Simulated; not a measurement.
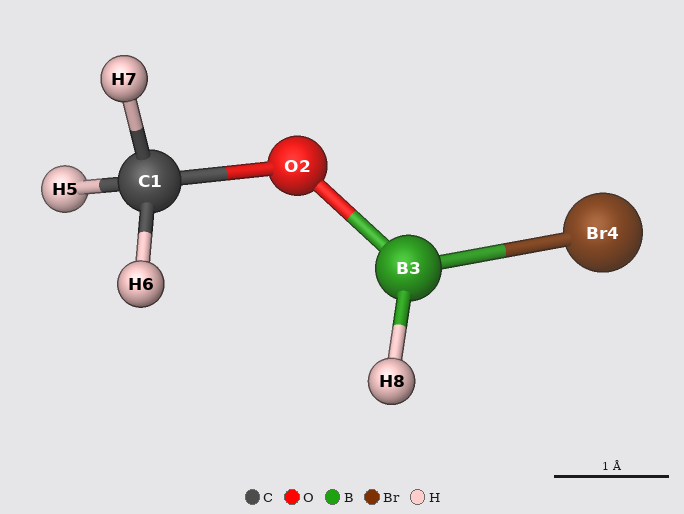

Atoms carry their numbers in the input. The computed structure is the end point of a PBE-D4/def2-SVP optimisation. No frequency run is at hand to confirm it as a minimum.

Which atoms are bonded, and how long are the bonds?

```csv
bond,length (Å),order
C1–O2,1.424,single
C1–H5,1.109,single
C1–H6,1.110,single
C1–H7,1.109,single
O2–B3,1.344,single
B3–Br4,1.927,single
B3–H8,1.216,single
```

Cost: the run behind this (8 atoms in its input) took 21 s (wall time) on 4 threads (processor not recorded). The program was a development build.
